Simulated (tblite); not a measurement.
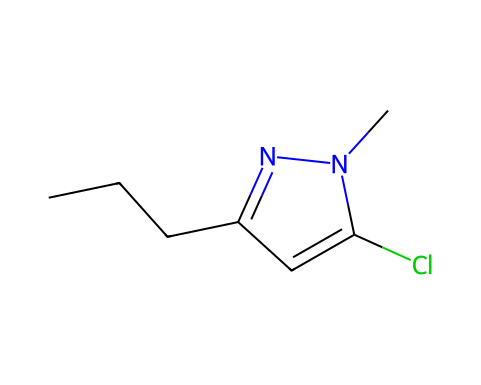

Figure made from data computed with tblite.

A structural formula.

> Write the SMILES.

CCCc1cc(Cl)n(C)n1

> What is the molecular formula?

C7H11ClN2.

> An optimisation with GFN2-xTB gave a structure of which point group?

C1. Other conformers may differ.

Cost: the GFN2-xTB harmonic vibrations run behind this (21 atoms in its input) took 0.99 s of wall time on one thread of Arm Neoverse V1, with a peak memory of 0.18 GiB. The host was shared, so the time is rough.
